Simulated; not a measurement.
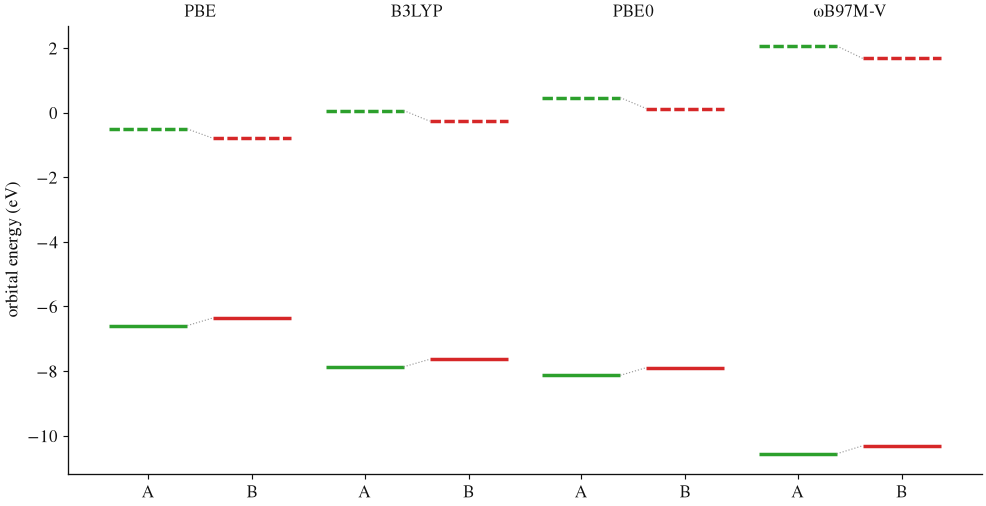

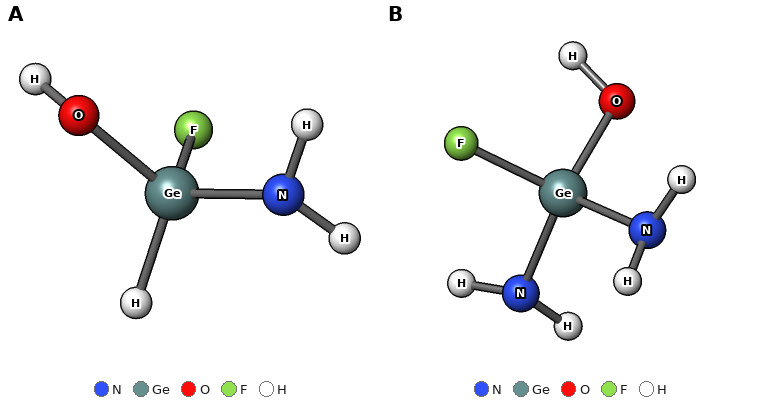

One change: A, GeNH₄OF (SMILES [NH2][Ge@@H]([OH])[F]), becomes B, GeN₂H₅OF (SMILES [NH2][Ge]([NH2])([OH])[F]). H on Ge is replaced by NH₂. HOMO (solid) and LUMO (dashed) computed in def2-TZVPP at PBE0-D4/def2-TZVP geometries, both minima by their frequencies, gas phase. Empty levels above zero depend strongly on the basis.

Q: What does the change do to HOMO and LUMO?

A: PBE: the HOMO rises by 0.24 eV, the LUMO falls by 0.29 eV, and the separation goes from 6.09 to 5.56 eV. B3LYP: the HOMO rises by 0.23 eV, the LUMO falls by 0.33 eV, and the separation goes from 7.93 to 7.37 eV. PBE0: the HOMO rises by 0.24 eV, the LUMO falls by 0.34 eV, and the separation goes from 8.60 to 8.02 eV. ωB97M-V: the HOMO rises by 0.25 eV, the LUMO falls by 0.39 eV, and the separation goes from 12.62 to 11.99 eV.

Q: Do the functionals agree on the effect?

A: They agree on the direction for both levels; the HOMO shift lies between 0.23 and 0.25 eV and the LUMO shift between −0.39 and −0.29 eV, while the separations themselves differ by up to 6.5 eV between functionals.
